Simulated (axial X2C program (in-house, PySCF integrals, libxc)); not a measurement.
Relativistic diatomic calculation, with input and output: CoH⁺

System: CoH⁺, single determinant with M_S = 3/2 and |Λ| = 3 (not the lowest found).
Method: PBE0, spin-free X2C-1e, Co dyall-cv3z, H dyall-v3z (cores contracted) (axial X2C program (in-house, PySCF integrals, libxc)).

Input file:
```
{"zs": [27, 1], "q": 1, "bas": ["dyall-cv3z", "dyall-v3z"], "levels": ["PBE0", "HF", "LDA"], "cc": true, "r0": 1.43, "thr": -2.0, "nmax": 90, "npts": 10, "nst": 2, "ntry": 6}
```

The line is the task of a batch: nuclear charges, charge, bases, the levels to run, a first guess of the distance and further settings. This report covers PBE0 without spin-orbit coupling. The log is that of the reference distance 1.514 Å.

Hardware: 1 CPU thread, shared host.

Launched within a batch (the task file carries these settings):
```bash
python <driver script> task.json out
```

Log:
```
spin-free X2C-1e  PBE0
basis functions 125  fitting functions 693  grid points 5068
iter        total energy     max residual
   1      -1393.297181389     2.69e-01
   2      -1393.330889025     2.83e-03
   3      -1393.330807202     6.45e-03
   4      -1393.330931417     1.93e-04
   5      -1393.330931610     2.07e-04
   6      -1393.330931935     5.72e-05
   7      -1393.330931977     4.74e-05
   8      -1393.330932014     1.16e-05
   9      -1393.330932017     2.50e-06
  10      -1393.330932017     8.65e-07
converged
one-electron -1939.03186504  Coulomb 596.13608018  exact exchange -14.67480376  xc functional -45.19745349  nuclear repulsion 9.43711010
```

The points of the curve:

```tsv
R (Å)	E (hartree)	dipole (D; origin at the first atom, positive when the second is positive)	highest filled (eV)	lowest empty (eV)
1.317	−1393.317444	−1.57	−15.66	−10.74
1.378	−1393.325032	−1.58	−15.65	−10.72
1.423	−1393.328488	−1.59	−15.62	−10.71
1.469	−1393.330363	−1.58	−15.59	−10.70
1.514	−1393.330932	−1.57	−15.53	−10.70
1.567	−1393.330240	−1.55	−15.46	−10.70
1.620	−1393.328366	−1.52	−15.37	−10.71
1.688	−1393.324611	−1.47	−15.25	−10.72
1.771	−1393.318512	−1.39	−15.08	−10.73
```

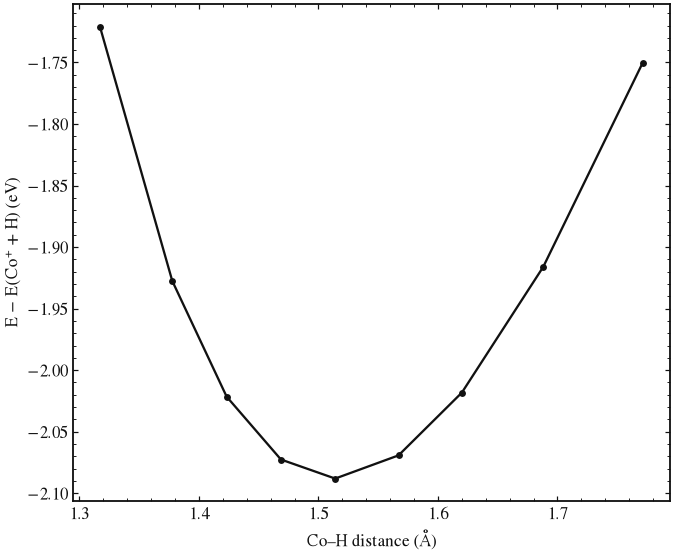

Figure 1. Energy at 9 bond lengths, for one set of occupations held fixed; the line joins the points. A polynomial of degree 6 through 9 points gives rₑ = 1.514 Å, ωₑ = 1980 cm⁻¹, ωₑxₑ = 29 cm⁻¹ and Bₑ = 7.425 cm⁻¹. The minimum lies 2.09 eV below Co⁺ + H, each computed as one determinant at the same level.

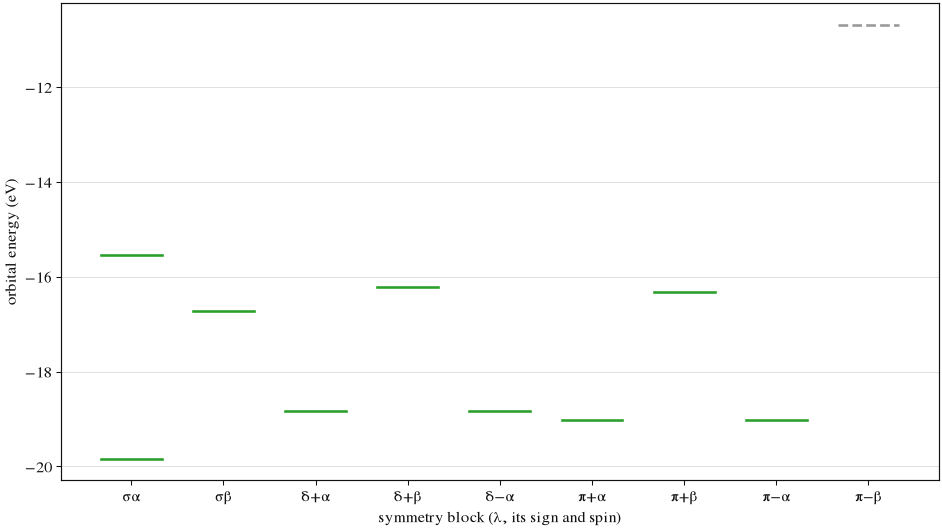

Figure 2. Orbital energies near the frontier at 1.51 Å, filled (solid) and empty (dashed); a label such as π−α means λ = −1 and α spin. The highest filled orbital (σα; 45 % H s, 41 % Co s) lies at −15.53 eV, the lowest empty one (π−β; 98 % Co d) at −10.70 eV.

Key numbers:

| quantity | value |
| --- | --- |
| outcome | converged |
| bond length rₑ | 1.514 Å |
| ωₑ | 1980 cm⁻¹ |
| energy at the minimum | −1393.33093 hartree |
| depth below the fragments | 2.09 eV |
| largest ⟨S²⟩ along the curve | 3.77 |
| wall time | 3.5 s |

Notes:

Limits: 9 of the 10 points asked for were kept.

Hardware: one thread of Intel Xeon at 2.3 GHz. The machine was shared with other jobs.
